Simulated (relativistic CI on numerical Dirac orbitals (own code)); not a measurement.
```
atom Cu  Z=29  charge=3  electrons=26
nucleus A=63  rms_radius_fm=3.8823
hamiltonian dirac-coulomb  breit=on  qed=on  c_scale=1
orbitals kli  potential=per-configuration
slater_scale 0.7
correlation none
mixing on
configurations
  [Ar] 3d8
  [Ne] 3s2 3p5 3d9
end
absorption M2,3 T=300 lorentz=1.2 gauss=0.3
crystal_field D3d 10Dq=15400 Dsigma=510 Dtau=60
```

Multiplet model: relativistic Dirac–Coulomb–Breit theory, one configuration a step, Slater integrals scaled by 0.7, 300 K, Voigt broadening (Lorentzian 1.2 eV, Gaussian 0.3 eV full widths), computed with a radial Dirac CI code. Dichroism is for the ground state at zero temperature, magnetised by an exchange field of 10 meV on Sz (linear: z less the mean of x and y).

The M₂,₃ X-ray absorption spectrum that results, with the strongest transitions as sticks:

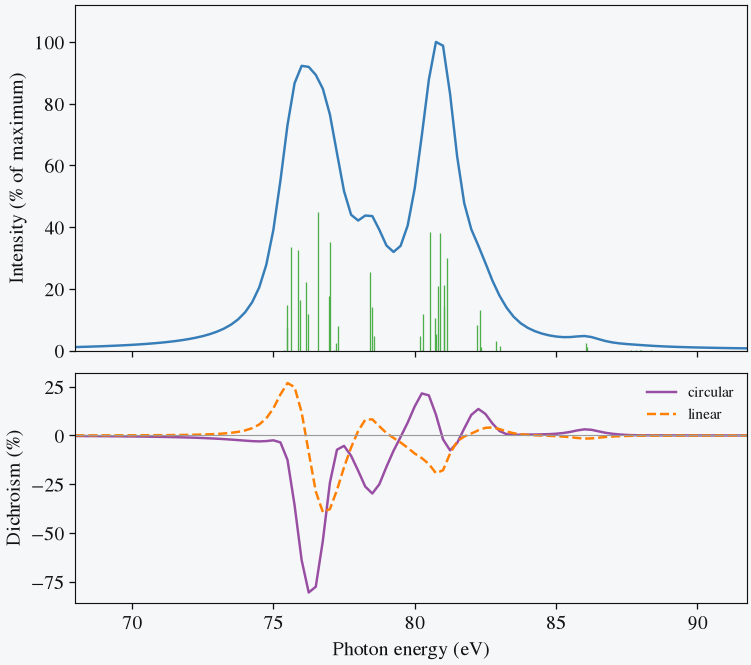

The main maxima lie at 76.1 eV (92), 78.4 eV (44) and 80.9 eV (100), heights in % of the largest; the centroid is at 78.6 eV. The ground state has S = 1.00. The circular dichroism (Δm = −1 less Δm = +1) is largest at 76.2 eV, −81 % of the isotropic maximum. The magnetised ground state has ⟨Lz⟩ = −0.24 and ⟨Sz⟩ = −1.00.

Limits of the model: free-ion energies, so absolute edge positions are off by a few eV from solids; core and valence shell share one n, so the strongest features autoionise and are far broader and can lie several eV off in experiment.
